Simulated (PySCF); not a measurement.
C$_{4}$H$_{8}$OSi: saddle-point search

System: C$_{4}$H$_{8}$OSi, SMILES O=C1CC[SiH2]C1.
Method: B3LYP-D3(BJ)/def2-SVP saddle search from the GFN2-xTB point and Hessian, gas phase (PySCF 2.14.0).

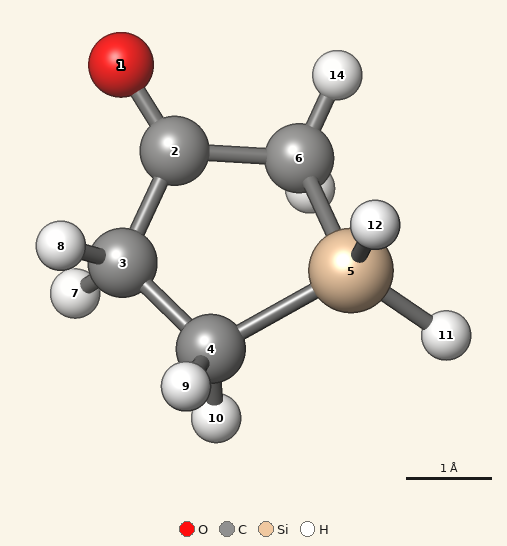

*The starting structure (ball-and-stick view, seen at a tilt; atoms are numbered from 1 in the order of the input).*

**The input**
```
{"job": {"xc": "B3LYP", "basis": "def2-SVP", "kind": "refine"}, "charge": 0, "multiplicity": 1}
O      2.129302     0.593138    -1.311707
C      1.213431     0.345582    -0.568625
C      0.785664    -1.071972    -0.232307
C     -0.636181    -1.136670     0.338826
Si    -1.370013     0.617972     0.175055
C      0.362018     1.393470     0.093116
H      1.518465    -1.472871     0.472756
H      0.879411    -1.664334    -1.144393
H     -1.219804    -1.893964    -0.181041
H     -0.608701    -1.440635     1.385311
H     -2.139497     1.041739     1.344872
H     -2.126465     0.817275    -1.062268
H      0.741631     1.524268     1.108212
H      0.470735     2.347003    -0.417806
```

The first line tells a small driver script what to run in PySCF; the rest is the geometry in Å.

Run on 1 CPU thread, shared host.

Launch command:
```bash
OMP_NUM_THREADS=1 python <driver script> task.json out
```

**Log**
```
step      E/eV     max force
  0    -14197.12385   0.9615
  1    -14197.18862   0.2052
  2    -14197.19161   0.0272
  3    -14197.19141   0.0266
  4    -14197.19124   0.0722
  5    -14197.19136   0.0207
  6    -14197.19104   0.1064
  7    -14197.19135   0.0122
```

**Trajectory as extended XYZ (Å, eV, eV/Å), 8 frames, from step=0 to step=7**
```
14
Properties=species:S:1:pos:R:3:forces:R:3 step=0 energy=-14197.12385
O     2.1293    0.5931   -1.3117    0.2910   0.0410  -0.2570
C     1.2134    0.3456   -0.5686    0.1980   0.0130  -0.1330
C     0.7857   -1.0720   -0.2323   -0.1460  -0.1180  -0.0470
C    -0.6362   -1.1367    0.3388   -0.1880   0.0130  -0.0920
Si   -1.3700    0.6180    0.1751    0.8630  -0.3130   0.2860
C     0.3620    1.3935    0.0931   -0.5230   0.3620  -0.2390
H     1.5185   -1.4729    0.4728    0.2830  -0.1560   0.1790
H     0.8794   -1.6643   -1.1444    0.1500  -0.1540  -0.2600
H    -1.2198   -1.8940   -0.1810   -0.3070  -0.2860  -0.1440
H    -0.6087   -1.4406    1.3853   -0.1200  -0.0120   0.4130
H    -2.1395    1.0417    1.3449   -0.3600   0.1620   0.3380
H    -2.1265    0.8173   -1.0623   -0.2830   0.0790  -0.3980
H     0.7416    1.5243    1.1082    0.0320   0.0060   0.5270
H     0.4707    2.3470   -0.4178    0.1090   0.3610  -0.1720
14
Properties=species:S:1:pos:R:3:forces:R:3 step=1 energy=-14197.18862
O     2.1444    0.5843   -1.3259   -0.0070   0.0090   0.0050
C     1.2263    0.3515   -0.5771    0.0570   0.0050  -0.0540
C     0.7902   -1.0839   -0.2338    0.0710  -0.0730  -0.0110
C    -0.6454   -1.1612    0.3366   -0.0060   0.0080   0.0960
Si   -1.3421    0.6107    0.2005   -0.1490   0.0470  -0.1330
C     0.3659    1.4270    0.0783    0.0030  -0.0350   0.1410
H     1.5363   -1.4834    0.4761   -0.0110   0.0050  -0.0170
H     0.9127   -1.6752   -1.1547    0.0010   0.0110   0.0150
H    -1.2540   -1.9099   -0.1920   -0.0270   0.0370  -0.0060
H    -0.6386   -1.4641    1.3967    0.0050   0.0120  -0.0170
H    -2.1746    1.0484    1.3580    0.0730  -0.0160   0.0270
H    -2.1413    0.8178   -1.0443    0.0280  -0.0210   0.0040
H     0.7288    1.5506    1.1187   -0.0060  -0.0120  -0.0400
H     0.4914    2.3872   -0.4371   -0.0340   0.0210  -0.0100
14
Properties=species:S:1:pos:R:3:forces:R:3 step=2 energy=-14197.19161
O     2.1349    0.5894   -1.3387   -0.0010   0.0030   0.0010
C     1.2251    0.3527   -0.5814    0.0170  -0.0020  -0.0090
C     0.7921   -1.0849   -0.2348    0.0150  -0.0110  -0.0040
C    -0.6440   -1.1566    0.3406   -0.0120  -0.0080   0.0040
Si   -1.3470    0.6121    0.1855    0.0030  -0.0020   0.0270
C     0.3654    1.4233    0.0852    0.0040   0.0120   0.0050
H     1.5392   -1.4831    0.4737   -0.0020   0.0010  -0.0010
H     0.9117   -1.6772   -1.1547   -0.0040   0.0000  -0.0010
H    -1.2572   -1.9067   -0.1811    0.0030   0.0120   0.0020
H    -0.6357   -1.4494    1.4028    0.0020   0.0140  -0.0010
H    -2.1599    1.0502    1.3555   -0.0020  -0.0010  -0.0100
H    -2.1383    0.8082   -1.0633    0.0020   0.0040  -0.0040
H     0.7215    1.5311    1.1286   -0.0170  -0.0120  -0.0150
H     0.4922    2.3910   -0.4178   -0.0090  -0.0090   0.0040
14
Properties=species:S:1:pos:R:3:forces:R:3 step=3 energy=-14197.19141
O     2.1205    0.5874   -1.3614   -0.0210  -0.0030   0.0160
C     1.2219    0.3518   -0.5902    0.0100  -0.0080  -0.0080
C     0.7970   -1.0849   -0.2273    0.0040  -0.0020  -0.0180
C    -0.6460   -1.1575    0.3337   -0.0020  -0.0060   0.0030
Si   -1.3459    0.6137    0.1904    0.0170  -0.0040   0.0010
C     0.3672    1.4224    0.0834   -0.0010   0.0030  -0.0090
H     1.5382   -1.4631    0.4986   -0.0090   0.0020  -0.0020
H     0.9332   -1.6930   -1.1351   -0.0040   0.0140   0.0150
H    -1.2578   -1.8974   -0.2042    0.0100   0.0050   0.0040
H    -0.6501   -1.4631    1.3922    0.0010   0.0050  -0.0040
H    -2.1528    1.0477    1.3654   -0.0030   0.0020  -0.0020
H    -2.1418    0.8190   -1.0541   -0.0020  -0.0010  -0.0010
H     0.7257    1.5255    1.1257    0.0000  -0.0040   0.0020
H     0.4906    2.3915   -0.4171   -0.0010  -0.0040   0.0020
14
Properties=species:S:1:pos:R:3:forces:R:3 step=4 energy=-14197.19124
O     2.0925    0.5855   -1.3985   -0.0530  -0.0170   0.0460
C     1.2142    0.3510   -0.6032    0.0400   0.0060  -0.0310
C     0.8020   -1.0832   -0.2182    0.0220  -0.0130   0.0010
C    -0.6482   -1.1587    0.3260    0.0070  -0.0020   0.0060
Si   -1.3427    0.6157    0.1937   -0.0140   0.0010  -0.0010
C     0.3710    1.4211    0.0848    0.0120  -0.0080  -0.0030
H     1.5349   -1.4343    0.5311   -0.0230   0.0120  -0.0260
H     0.9593   -1.7110   -1.1089   -0.0020   0.0180   0.0220
H    -1.2549   -1.8887   -0.2306    0.0020   0.0040   0.0040
H    -0.6664   -1.4788    1.3800    0.0020  -0.0020  -0.0100
H    -2.1462    1.0492    1.3714    0.0020  -0.0020   0.0030
H    -2.1436    0.8274   -1.0468    0.0050   0.0010  -0.0010
H     0.7341    1.5107    1.1270   -0.0020   0.0020  -0.0070
H     0.4937    2.3941   -0.4077    0.0030   0.0000  -0.0020
14
Properties=species:S:1:pos:R:3:forces:R:3 step=5 energy=-14197.19136
O     2.1107    0.5855   -1.3733    0.0140   0.0030  -0.0150
C     1.2191    0.3510   -0.5944   -0.0110  -0.0030   0.0120
C     0.7990   -1.0840   -0.2230   -0.0060   0.0030   0.0010
C    -0.6473   -1.1584    0.3295    0.0010  -0.0010  -0.0020
Si   -1.3445    0.6145    0.1928    0.0020  -0.0010   0.0040
C     0.3685    1.4223    0.0825   -0.0020  -0.0020  -0.0020
H     1.5352   -1.4508    0.5133    0.0030  -0.0010   0.0030
H     0.9451   -1.6994   -1.1231    0.0000  -0.0030  -0.0030
H    -1.2563   -1.8927   -0.2187    0.0010   0.0020   0.0020
H    -0.6584   -1.4729    1.3851    0.0010   0.0020   0.0010
H    -2.1473    1.0475    1.3712   -0.0020   0.0010  -0.0020
H    -2.1448    0.8226   -1.0484    0.0000   0.0010   0.0000
H     0.7298    1.5232    1.1240   -0.0010  -0.0010   0.0020
H     0.4911    2.3916   -0.4175   -0.0010   0.0000   0.0000
14
Properties=species:S:1:pos:R:3:forces:R:3 step=6 energy=-14197.19104
O     2.0770    0.5845   -1.4180   -0.0750  -0.0190   0.0730
C     1.2101    0.3506   -0.6095    0.0520   0.0070  -0.0540
C     0.8039   -1.0823   -0.2150    0.0220  -0.0050  -0.0090
C    -0.6475   -1.1581    0.3252   -0.0010   0.0020   0.0060
Si   -1.3424    0.6163    0.1945   -0.0030   0.0060  -0.0230
C     0.3729    1.4191    0.0867    0.0140   0.0090   0.0150
H     1.5347   -1.4225    0.5405   -0.0130   0.0060  -0.0140
H     0.9674   -1.7174   -1.0990   -0.0010   0.0130   0.0150
H    -1.2530   -1.8855   -0.2350   -0.0060  -0.0100  -0.0030
H    -0.6683   -1.4809    1.3780   -0.0020  -0.0060   0.0000
H    -2.1503    1.0482    1.3695    0.0080   0.0000   0.0080
H    -2.1370    0.8335   -1.0489   -0.0030  -0.0090   0.0010
H     0.7356    1.4991    1.1300    0.0060   0.0060  -0.0140
H     0.4968    2.3953   -0.3989    0.0020   0.0000  -0.0020
14
Properties=species:S:1:pos:R:3:forces:R:3 step=7 energy=-14197.19135
O     2.1028    0.5851   -1.3835    0.0080   0.0020  -0.0090
C     1.2170    0.3508   -0.5978   -0.0060  -0.0010   0.0060
C     0.8002   -1.0835   -0.2209   -0.0030   0.0010   0.0000
C    -0.6475   -1.1585    0.3281    0.0000   0.0000   0.0010
Si   -1.3439    0.6150    0.1934    0.0000   0.0000   0.0020
C     0.3696    1.4218    0.0834   -0.0020   0.0000  -0.0020
H     1.5348   -1.4437    0.5205    0.0020  -0.0010   0.0020
H     0.9512   -1.7038   -1.1169    0.0000  -0.0010  -0.0010
H    -1.2557   -1.8907   -0.2239    0.0000   0.0010   0.0010
H    -0.6615   -1.4759    1.3827    0.0000   0.0010   0.0000
H    -2.1469    1.0480    1.3716    0.0000   0.0000   0.0000
H    -2.1440    0.8246   -1.0477    0.0000   0.0010   0.0000
H     0.7316    1.5184    1.1250    0.0000   0.0000   0.0020
H     0.4924    2.3924   -0.4139    0.0000   0.0000  -0.0010
```

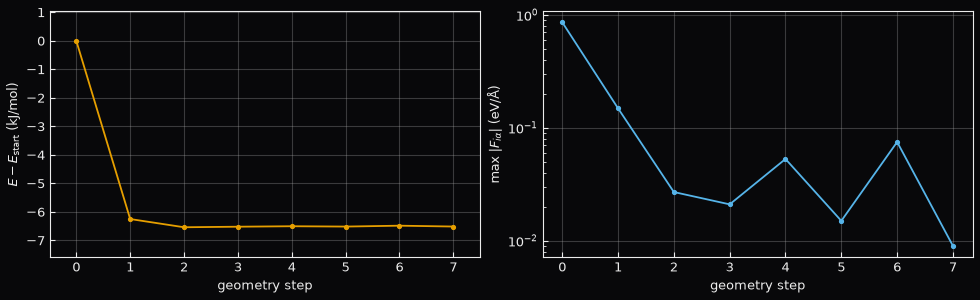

*Progress of the saddle-point search, step by step (steps are counted from 0).*

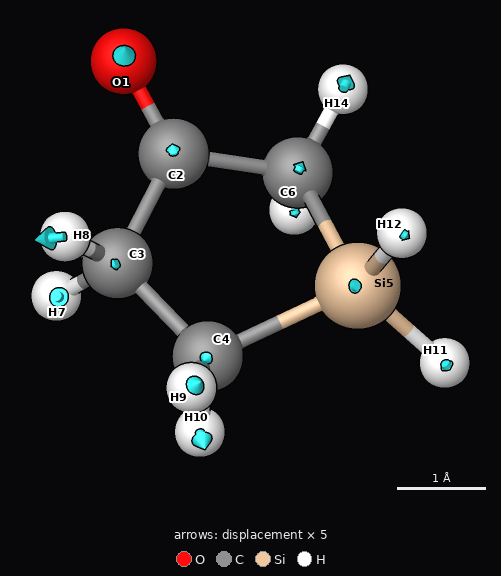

*The starting structure with the displacements as teal arrows, magnified 5 times (ball-and-stick view, seen at a tilt). The two geometries are laid on each other by the best rigid fit.*

The largest move after the best rigid fit is that of H8, 0.086 Å. Largest moves by element: H 0.086 Å, O 0.077 Å, Si 0.032 Å, C 0.031 Å. Among the contacts that change: Si5–H11 1.463 → 1.490 Å, C2–C6 1.504 → 1.526 Å, C2–C3 1.518 → 1.540 Å, C3–C4 1.534 → 1.550 Å. Among the angles that change: Si5–C6–H13 109.0° → 106.1°, C4–Si5–C6 91.6° → 94.0°, H11–Si5–H12 111.4° → 109.1°. After 7 geometry steps the energy has fallen by 6.51 kJ/mol. Largest force component: 0.86 eV/Å at the start, 0.009 eV/Å at the end. (Atoms are counted from 1 in the order of the input.)

**Summary**

- outcome: converged
- total energy: −521.737163 hartree
- wall time: 80 s
- peak memory: 0.61 GiB

Hardware: one thread of Intel Xeon Platinum 8488C. The machine was shared with other jobs.
